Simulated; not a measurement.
# Run report: GaP, single-point calculation

GaP (4 atoms in the cell), computed with DFT PBEsol, scalar-relativistic, plane waves, PAW, no spin polarisation.

The structure was built on a prototype by a generator; it need not be a known phase. Figures and captions count atoms from 1; the log counts them from 0 in places.

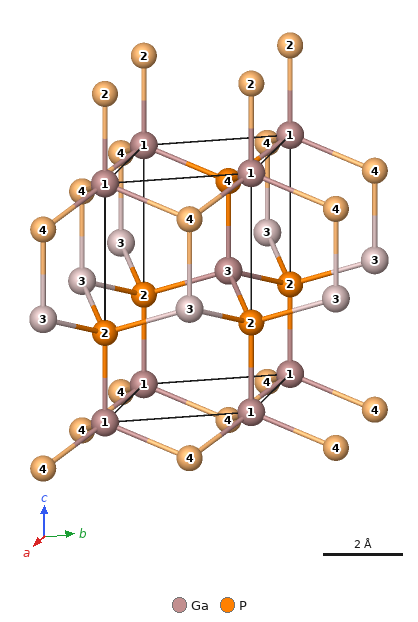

*The input geometry (ball-and-stick view of the cell of the calculation, seen slightly off an axis; neighbours outside the cell are drawn fainter; atoms are numbered from 1 in the order of the input).*

## Input file
```yaml
crystal:
  lattice:
    - [3.854086, 0.0, 0.0]
    - [-1.927043, 3.337736, 0.0]
    - [0.0, 0.0, 6.293695]
  atoms:
    - { symbol: Ga, position: [0.0, 0.0, 0.0] }
    - { symbol: P, position: [0.0, 0.0, 0.375] }
    - { symbol: Ga, position: [0.33333333, 0.66666667, 0.5] }
    - { symbol: P, position: [0.33333333, 0.66666667, 0.875] }
basis:
  ecutwfc: 420
kpoints:
  mp_grid: { grid: [6, 6, 4] }
hamiltonian:
  xc: pbesol
scf:
  occupations: { method: gaussian, width: 0.1 }
output:
  forces: true
  stress: true
  eigenvalues: true
```

Run as:
```bash
dft run input.yaml --threads 1 --pin off --max-ram 2560MiB --backend cpu --events-out ev --progress --plain --runs-dir out
```

## Log
```
Engine: dft, x86_64-unknown-linux-gnu
Pseudopotentials: kind: paw
Pseudopotential: Ga, paw, valence charge 13, recommended cutoff 420 eV (normal), Ga.paw
Pseudopotential: P, paw, valence charge 5, recommended cutoff 420 eV (normal), P.paw
Functional definition: PBEsol
  exchange = pbesol_x
  correlation = pbesol_c
Crystal: 4 atoms, lattice volume = 80.962 Å³
Basis set: ecut = 420 eV, 1581 PW (Γ), exchange–correlation on 54×54×90 points (8 copies of the dense FFT grid, shifted against one another)
Bands: 22, of which v1, the nominal top of the filled ones, is band 18 counted from 1 (17 counted from 0)
Symmetry: 12 space group operations
Space group: P63mc (ITA 186), of the structure as read, at distance tolerance 4.3e-5 Å
k-points: 21 of 144 (time reversal used)
Non-local potential: Ga, projectors of the file, l = 0: 2, l = 1: 2, l = 2: 3, l = 3: 1
Non-local potential: P, projectors of the file, l = 0: 2, l = 1: 2, l = 2: 2
PAW form: soft (Blöchl's): semilocal exchange-correlation on the pseudo side does not see the compensation charge
PAW frozen core: Ga, regenerated for the run's functional, and the local potential with it (the file was generated under x = pbe(κ = 0.804, μ = 0.2195149727645171), c = pbe(β = 0.06672455060314922))
PAW frozen core: P, regenerated for the run's functional, and the local potential with it (the file was generated under x = pbe(κ = 0.804, μ = 0.2195149727645171), c = pbe(β = 0.06672455060314922))
PAW one-centre angular grid: Ga, 590 points (default); XC on 64 Gauss nodes
PAW one-centre angular grid: P, 110 points (default); XC on 64 Gauss nodes
Initial density: superposition of atomic densities (neutral atoms: chi_scale 0, normalization atom), corrected by the library's trained network
Initial wavefunctions: pseudopotential atomic-orbital guess
Functional: x = pbesol(κ = 0.804, μ = 0.12345679012345678), c = pbesol(β = 0.046)
SCF iter   1: F=—  HF=-8968.071404 eV  |F-HF|=—  |Δ(HF+E_count)|=         —  Δρ=4.25e-3  dr2=2.33e-2  ethr=1.77e-3  ⟨swp⟩=6.1  Hψ=2290  notcnv=0
preconditioner: auto → Resta (q_TF=auto, 2.384 Å⁻¹)  ε∞=4.2  [insulator: Δε(μ)=1.139 eV  Ē_g=13.838 eV  σ=0.100 eV  W_gap=1.00  n_scr=22 (ndim 8)  ℏωp=24.8 eV  f_vac=0.023  D(μ)=0.00/eV (n_scr^D=0)  ε∞_Penn≈4.2]
SCF iter   2: F=—  HF=-8968.061683 eV  |F-HF|=—  |Δ(HF+E_count)|=   9.72e-3  Δρ=2.02e-3  dr2=4.47e-3  ethr=6.47e-5  ⟨swp⟩=2.0  Hψ=741  notcnv=0
SCF iter   3: F=—  HF=-8968.060796 eV  |F-HF|=—  |Δ(HF+E_count)|=   8.87e-4  Δρ=7.02e-4  dr2=3.25e-4  ethr=1.24e-5  ⟨swp⟩=2.0  Hψ=840  notcnv=0
SCF iter   4: F=—  HF=-8968.060625 eV  |F-HF|=—  |Δ(HF+E_count)|=   1.70e-4  Δρ=2.75e-4  dr2=1.02e-4  ethr=9.02e-7  ⟨swp⟩=2.0  Hψ=840  notcnv=0
SCF iter   5: F=—  HF=-8968.060654 eV  |F-HF|=—  |Δ(HF+E_count)|=   2.84e-5  Δρ=9.55e-5  dr2=1.23e-5  ethr=2.84e-7  ⟨swp⟩=2.5  Hψ=613  notcnv=0
SCF iter   6: F=—  HF=-8968.060670 eV  |F-HF|=—  |Δ(HF+E_count)|=   1.63e-5  Δρ=1.87e-5  dr2=3.61e-7  ethr=3.41e-8  ⟨swp⟩=2.0  Hψ=832  notcnv=0
SCF iter   7: F=-8968.060671 eV  HF=-8968.060671 eV  |F-HF|=1.36e-8  |Δ(HF+E_count)|=   6.95e-7  Δρ=3.14e-6  dr2=8.92e-9  ethr=2.78e-10  ⟨swp⟩=7.5  Hψ=2174  notcnv=0
SCF 1 converged in 7 iterations: F = -8968.060671 eV  dr2 = 8.92e-9
  greatest PAW one-centre occupation: 0.994 electrons in one spin orbital (limit 2), on the Ga atom at site 2 (counted from 0), in its partial waves of l = 2
SCF converged after 7 iterations
Free energy (F): -8968.060671 eV
Harris-Foulkes:  -8968.060671 eV  (|F-HF|=1.36e-8)
Internal energy: -8968.060671 eV  (E = F + TS)
E sigma→0 (E₀):  -8968.060671 eV
Fermi energy:    7.674510 eV
--- Per-component energies (eV) ---
  E_band       = -120.678069
  E_kinetic    = 372.286477
  E_local      = -4409.070357  (includes V_loc(G=0)·N_el)
  E_nonlocal   = 920.315056
  E_hartree    = 2035.976131
  E_xc         = -259.289553
  E_vxc        = -237.961658  (∫ρ·V_xc dr)
  E_paw        = -5007.552952  (= ΣΔE_a)
  E_vpaw       = -838.202061  (= ΣTr[D̂ρ^β])
  E_aug_tail   = -0.000207  (compensation charges beyond the density's cutoff)
  E_ewald      = -2622.543413
  E_core_change = 1.818148  (= ΣΔE_core)
  E_smearing   = -0.000000  (= −TS)
  E_closure    = 0.000000  (closes the sum)
  Σ components = -8968.060671   (vs F -8968.060671, Δ=0.00e0)
--- Forces (eV/Å), atoms counted from 1 ---
  atom   1  Ga     0.00000000    -0.00000000    -0.01221344
  atom   2  P     -0.00000000    -0.00000000     0.01221505
  atom   3  Ga     0.00000000     0.00000000    -0.01221344
  atom   4  P     -0.00000000     0.00000000     0.01221505
  max |Σ_I F_I| component: 3.21e-6 eV/Å
--- Stress (GPa, compression-positive) ---
       -0.977059      -0.000000       0.000000
       -0.000000      -0.977059      -0.000000
        0.000000      -0.000000       0.302329
  P = ⅓ Tr σ = -0.5506 GPa (-5.506 kbar)
--- Band table (eV; the first three rows and the last of 21) ---
  k-point 0: bands = ["-7.6497", "-7.5647", "-7.5583", "-7.5583", "-7.5435", "-7.5435", "-7.4742", "-7.4742", "-7.4529", "-7.4529", "-5.5348", "-3.4158", "0.2997", "5.7924", "5.7924", "6.9555", "7.0809", "7.0809", "8.2623", "8.8830", "10.6283", "10.6283"]
  k-point 1: bands = ["-7.6380", "-7.5781", "-7.5567", "-7.5567", "-7.5463", "-7.5463", "-7.4706", "-7.4706", "-7.4555", "-7.4555", "-5.3303", "-3.9264", "1.1832", "5.3250", "5.9437", "5.9437", "6.8402", "6.8402", "8.4715", "9.6900", "10.8416", "10.8416"]
  k-point 2: bands = ["-7.6088", "-7.6088", "-7.5520", "-7.5520", "-7.5520", "-7.5520", "-7.4625", "-7.4625", "-7.4625", "-7.4625", "-4.7476", "-4.7476", "3.0875", "3.0875", "6.3502", "6.3502", "6.3502", "6.3502", "9.0707", "9.0707", "11.4044", "11.4044"]
  k-point 20: bands = ["-7.6562", "-7.6562", "-7.5236", "-7.5236", "-7.5219", "-7.5219", "-7.4678", "-7.4678", "-7.4659", "-7.4659", "-2.7263", "-2.7263", "0.3404", "0.3404", "3.0767", "3.0767", "5.3760", "5.3760", "9.5326", "9.5326", "11.8464", "11.8464"]
```

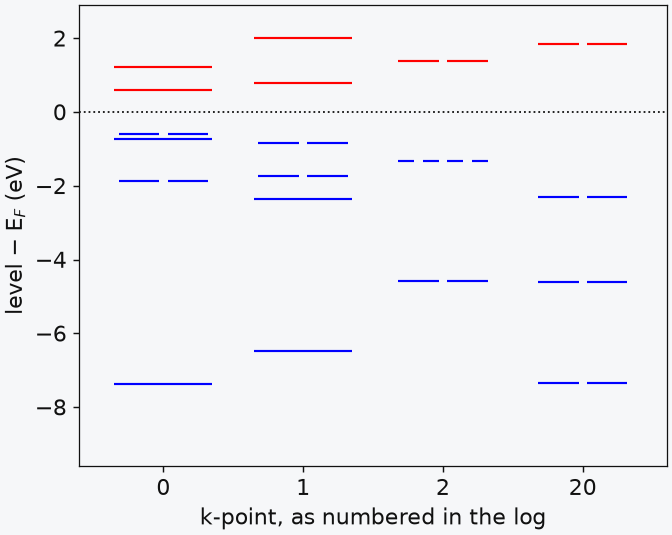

*Kohn–Sham levels near the Fermi level (dotted) at the few k-points that the log prints; levels within 0.02 eV of each other stand side by side.*

Among these points the highest filled and lowest empty levels are 1.18 eV apart, which is the gap on the mesh.

## Results in brief

- outcome: converged
- space group (tolerance 0.01 Å): P6₃mc (186)
- electrons treated: 36
- free energy: −8968.0607 eV
- Fermi energy: 7.675 eV
- gap on the k-point mesh: 1.18 eV
- pressure: −0.55 GPa
- largest force (length of the vector): 0.012 eV/Å
- hardware: 1 thread of AMD EPYC (Zen 3), 189 GiB of memory available, shared host
- wall time: 7.8 s
- peak memory: 0.33 GiB
